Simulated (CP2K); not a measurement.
**C2HF3 (trifluoroethylene) at SVWN5/def2-SVPD**

What is the vertical ionisation energy of C2HF3 (trifluoroethylene) at SVWN5/def2-SVPD? 

The calculation is run with CP2K 2026.2.

1 further run of the same task is left out (set aside as unsound or not needed).

**1. The system as given**

C2HF3 has 6 atoms, charge 0, and is taken as a singlet. SMILES: `FC=C(F)F`. The shape is that of a PBE0-D4/def2-TZVP optimisation.

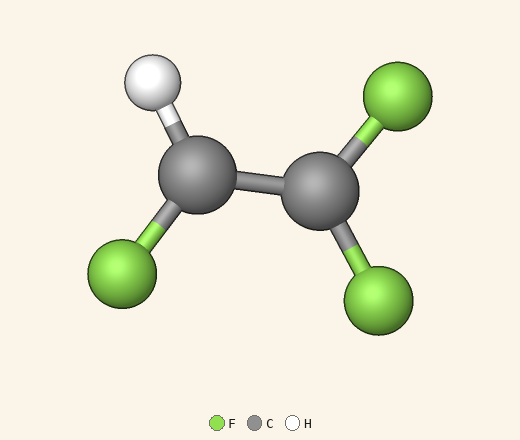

Viewed from a chosen angle; fluorine green, carbon grey, hydrogen white.

**2. The energy at SVWN5/def2-SVPD**

The input, qs.inp:

```
&GLOBAL
   PROJECT qs
   RUN_TYPE ENERGY
   PRINT_LEVEL MEDIUM
&END GLOBAL

&FORCE_EVAL
   METHOD QUICKSTEP
   &DFT
      BASIS_SET_FILE_NAME ./def2_svpd.basis
      POTENTIAL_FILE_NAME POTENTIAL
      CHARGE 0
      MULTIPLICITY 1
      &QS
         METHOD GAPW
         EPS_DEFAULT 1.0E-10
      &END QS
      &MGRID
         CUTOFF 280
         REL_CUTOFF 50
         NGRIDS 4
      &END MGRID
      &POISSON
         PERIODIC NONE
         POISSON_SOLVER MULTIPOLE
      &END POISSON
      &SCF
         SCF_GUESS ATOMIC
         EPS_SCF 1.0E-07
         MAX_SCF 80
         ADDED_MOS 10
         &DIAGONALIZATION
            ALGORITHM STANDARD
         &END DIAGONALIZATION
         &MIXING
            METHOD DIRECT_P_MIXING
            ALPHA 0.4
         &END MIXING
      &END SCF
      &XC
         &XC_FUNCTIONAL
            &LDA_X
            &END LDA_X
            &LDA_C_VWN
            &END LDA_C_VWN
         &END XC_FUNCTIONAL
      &END XC
      &PRINT
         &MOMENTS
            PERIODIC F
            REFERENCE COM
            MAX_MOMENT 1
         &END MOMENTS
         &MO ON
            ENERGIES T
            OCCUPATION_NUMBERS T
            NDIGITS 6
            &EACH
               QS_SCF 0
            &END EACH
            ADD_LAST NUMERIC
         &END MO
         &LOWDIN ON
         &END LOWDIN
         &HIRSHFELD OFF
         &END HIRSHFELD
      &END PRINT
   &END DFT
   &SUBSYS
      &CELL
         ABC [angstrom] 10.4 11.1 11.2
         PERIODIC NONE
      &END CELL
      &COORD
         F     -0.886000    -0.775600     1.311900
         C     -0.353300     0.181600     0.553600
         C      0.342700    -0.121300    -0.526600
         F      0.577800    -1.334100    -0.955300
         F      0.885500     0.787000    -1.303100
         H     -0.524600     1.198400     0.873400
      &END COORD
      &TOPOLOGY
         &CENTER_COORDINATES
         &END CENTER_COORDINATES
      &END TOPOLOGY
      &KIND F
         BASIS_SET def2-SVPD
         POTENTIAL ALL
         LEBEDEV_GRID 194
         RADIAL_GRID 100
      &END KIND
      &KIND C
         BASIS_SET def2-SVPD
         POTENTIAL ALL
         LEBEDEV_GRID 194
         RADIAL_GRID 100
      &END KIND
      &KIND H
         BASIS_SET def2-SVPD
         POTENTIAL ALL
         LEBEDEV_GRID 194
         RADIAL_GRID 100
      &END KIND
   &END SUBSYS
&END FORCE_EVAL
```

On the command line:

```
$ OMP_NUM_THREADS=1 cp2k.psmp -i qs.inp -o qs.out
```

Log:

```text
CP2K| version string:                                       CP2K version 2026.2
[...]
 GLOBAL| Method name                                                        CP2K
[...]
 GLOBAL| Run type                                                         ENERGY
[...]
 DFT| Spin restricted Kohn-Sham (RKS) calculation                            RKS
 DFT| Multiplicity                                                             1
[...]
 DFT| Charge                                                                   0
[...]
 FUNCTIONAL| LDA_X:
[...]
 FUNCTIONAL| LDA_C_VWN:
[...]
 QS| Method:                                                                GAPW
[...]
 QS| Density cutoff [a.u.]:                                                140.0
[...]
 QS| Relative density cutoff [a.u.]:                                        25.0
[...]
                             - Atoms:                                          6
[...]
                             - Spherical basis functions:                    117
[...]
 Number of electrons:                                                         40
[...]
     1 P_Mix/Diag. 0.40E+00    0.5     0.49176281      -374.3691044038 -3.74E+02
[...]
    20 DIIS/Diag.  0.20E-06    0.6     0.00000008      -373.4559780573  1.14E-13
  *** SCF run converged in    20 steps ***
[...]
  Overlap energy of the core charge distribution:               0.00000738343213
  Self energy of the core charge distribution:               -373.32613625136639
  Core Hamiltonian energy:                                    -28.26467647790523
  Hartree energy:                                              83.32387997474402
  Exchange-correlation energy:                                -14.17915716140923
[...]
                     Mulliken Population Analysis
 #  Atom  Element  Kind  Atomic population                           Net charge
       1     F        1          9.381622                             -0.381622
       2     C        2          5.717430                              0.282570
       3     C        2          5.087622                              0.912378
       4     F        1          9.382166                             -0.382166
       5     F        1          9.339888                             -0.339888
       6     H        3          1.091272                             -0.091272
 # Total charge                             40.000000                  0.000000
[...]
  Dipole moment [Debye]
    X= -0.1058757E+00 Y=  0.1182689E+01 Z=  0.2294289E+00  Total=      1.2093803
 ENERGY| Total FORCE_EVAL ( QS ) energy [hartree]           -373.455978057299433
[...]
```

Run time: 12 s. Hardware: 1 thread of Arm Neoverse V2, shared host; peak memory 0.67 GiB.

**3. The doublet cation, same level**

The input, molecule.xyz:

```xyz
6

F     -0.886000    -0.775600     1.311900
C     -0.353300     0.181600     0.553600
C      0.342700    -0.121300    -0.526600
F      0.577800    -1.334100    -0.955300
F      0.885500     0.787000    -1.303100
H     -0.524600     1.198400     0.873400
```

The input, run.inp:

```
&GLOBAL
 PROJECT_NAME run
 RUN_TYPE ENERGY
 PRINT_LEVEL MEDIUM
&END

&FORCE_EVAL
 METHOD QUICKSTEP
 &DFT
  BASIS_SET_FILE_NAME ./def2_svpd.basis
  POTENTIAL_FILE_NAME POTENTIAL
  CHARGE 1
  MULTIPLICITY 2
  SPIN_POLARIZED T
  ! Quickstep
  &QS
   METHOD GAPW
   EPS_DEFAULT 1.0E-10
  &END
  &MGRID
   CUTOFF 280
   REL_CUTOFF 50
   NGRIDS 4
  &END
  ! cluster boundary conditions
  &POISSON
   PERIODIC NONE
   POISSON_SOLVER MULTIPOLE
  &END
  ! self-consistent field
  &SCF
   SCF_GUESS ATOMIC
   EPS_SCF 1.0E-06
   MAX_SCF 50
   &OT
    MINIMIZER DIIS
    PRECONDITIONER FULL_ALL
   &END
   &OUTER_SCF
    EPS_SCF 1.0E-06
    MAX_SCF 8
   &END
  &END
  ! functional
  &XC
   &XC_FUNCTIONAL
    &LDA_X
    &END
    &LDA_C_VWN
    &END
   &END
  &END
  ! extra output
  &PRINT
   &MOMENTS
    PERIODIC F
    REFERENCE COM
    MAX_MOMENT 1
   &END
   &MO_CUBES
    NLUMO 1
    NHOMO -1
    WRITE_CUBE F
   &END
   &LOWDIN ON
   &END
   &HIRSHFELD OFF
   &END
  &END
 &END
 ! structure
 &SUBSYS
  ! vacuum box
  &CELL
   ABC 10.4 11.1 11.2
   PERIODIC NONE
  &END
  &TOPOLOGY
   COORD_FILE_NAME molecule.xyz
   COORD_FILE_FORMAT XYZ
   &CENTER_COORDINATES
   &END
  &END
  &KIND F
   BASIS_SET def2-SVPD
   POTENTIAL ALL
   LEBEDEV_GRID 194
   RADIAL_GRID 100
  &END
  &KIND C
   BASIS_SET def2-SVPD
   POTENTIAL ALL
   LEBEDEV_GRID 194
   RADIAL_GRID 100
  &END
  &KIND H
   BASIS_SET def2-SVPD
   POTENTIAL ALL
   LEBEDEV_GRID 194
   RADIAL_GRID 100
  &END
 &END
&END
```

On the command line:

```
$ OMP_NUM_THREADS=1 cp2k.psmp -i run.inp > run.out 2>&1
```

Log:

```text
CP2K| version string:                                       CP2K version 2026.2
[...]
 GLOBAL| Method name                                                        CP2K
[...]
 GLOBAL| Run type                                                         ENERGY
[...]
 DFT| Spin unrestricted (spin-polarized) Kohn-Sham calculation               UKS
 DFT| Multiplicity                                                             2
[...]
 DFT| Charge                                                                   1
[...]
 FUNCTIONAL| LDA_X:
[...]
 FUNCTIONAL| LDA_C_VWN:
[...]
 QS| Method:                                                                GAPW
[...]
 QS| Density cutoff [a.u.]:                                                140.0
[...]
 QS| Relative density cutoff [a.u.]:                                        25.0
[...]
                             - Atoms:                                          6
[...]
                             - Spherical basis functions:                    117
[...]
 Number of electrons:                                                         20
[...]
     1 OT DIIS     0.15E+00    0.9     0.13536505      -356.4135735940 -3.56E+02
[...]
     8 OT DIIS     0.15E+00    1.0     0.00000074      -373.0711263877 -5.00E-09
  *** SCF run converged in     8 steps ***
[...]
  Overlap energy of the core charge distribution:               0.00000738343213
  Self energy of the core charge distribution:               -373.32613625136639
  Core Hamiltonian energy:                                    -28.94282276830002
  Hartree energy:                                              84.15639131340178
  Exchange-correlation energy:                                -13.82605667894366
[...]
                     Mulliken Population Analysis
 #  Atom  Element  Kind  Atomic population (alpha,beta) Net charge  Spin moment
       1     F        1         4.685698     4.539790    -0.225488     0.145909
       2     C        2         3.001509     2.565866     0.432625     0.435643
       3     C        2         2.562512     2.286806     1.150682     0.275706
       4     F        1         4.661625     4.577816    -0.239441     0.083809
       5     F        1         4.646733     4.551888    -0.198620     0.094845
       6     H        3         0.441922     0.477835     0.080243    -0.035913
 # Total charge and spin       20.000000    19.000000     1.000000     1.000000
[...]
  Dipole moment [Debye]
    X= -0.7108453E+00 Y=  0.2148550E+01 Z=  0.1208037E+01  Total=      2.5653307
[...]
 HOMO - LUMO gap [eV] :    2.985698
 ENERGY| Total FORCE_EVAL ( QS ) energy [hartree]           -373.071126387729180
[...]
```

Wall time 62 s (1 thread of Arm Neoverse V2, shared host); peak memory 0.73 GiB.

**4. What came out**

Level: SVWN5/def2-SVPD.

| quantity | value |
| --- | --- |
| singlet C2HF3: total energy | -373.45598 Eh |
| singlet C2HF3: dipole moment | 1.21 D |
| singlet C2HF3: HOMO energy | -6.53 eV |
| singlet C2HF3: LUMO energy | -0.94 eV |
| singlet C2HF3: HOMO–LUMO gap | 5.59 eV |
| doublet cation: total energy | -373.07113 Eh |
| doublet cation: HOMO energy (highest over α and β) | -15.26 eV |
| doublet cation: LUMO energy (lowest over α and β) | -14.43 eV |
| doublet cation: ⟨S²⟩ | 0.751 |
| vertical ionisation energy (to the doublet cation) | 10.472 eV |

The vertical ionisation energy comes to 10.47 eV (241 kcal/mol). −ε(HOMO) before ionisation, 6.53 eV, is 3.94 eV below this ionisation energy.
